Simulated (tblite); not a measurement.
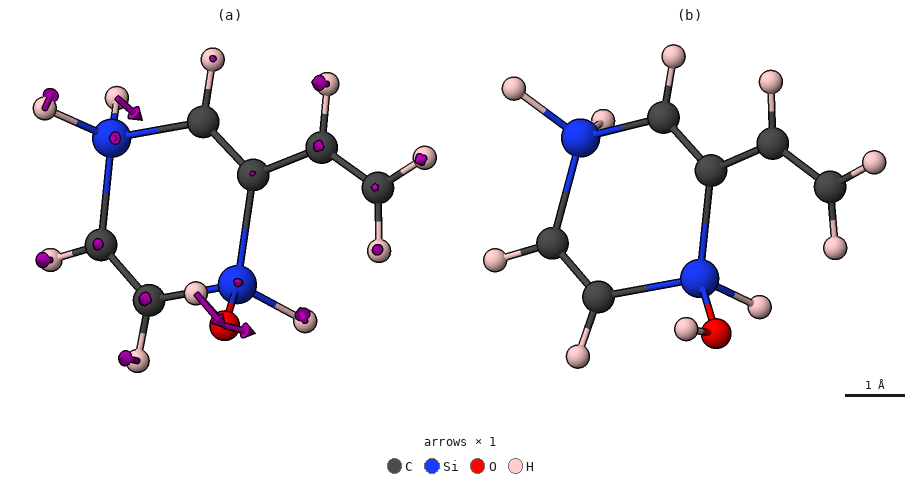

The structure of C₆H₁₀OSi₂ before (left) and after (right) a relaxation, at one scale. The purple arrows give the displacements, at their true length.

A ball-and-stick model, seen at a tilt.

The calculation used GFN2-xTB geometry optimisation, gas phase (tblite 0.8.0). 

Summarise the run.

Answer. The energy falls by 4.37 kcal/mol in 150 geometry steps. The atom that moves furthest after the best rigid fit is an H atom (0.82 Å). Largest moves by element: H 0.82 Å, O 0.65 Å, C 0.33 Å, Si 0.28 Å. Some distances before and after: O–Si 1.670 → 1.636 Å, C–Si 1.862 → 1.882 Å, H–Si 1.492 → 1.472 Å, H–O 0.971 → 0.953 Å. Among the angles between lasting bonds that change: O–Si–H 108.9° → 100.5°, Si–O–H 113.7° → 121.8°, Si–C–H 109.9° → 116.0°. Among other motions, torsion angles change about C–Si by about 25°, C–Si by about 20°, O–Si by about 20°.

Cost: the GFN2-xTB geometry optimisation behind this (19 atoms in its input) took 1.5 s on one thread of Intel Xeon Platinum 8488C, with a peak memory of 0.18 GiB. The host was shared, so the time is rough.
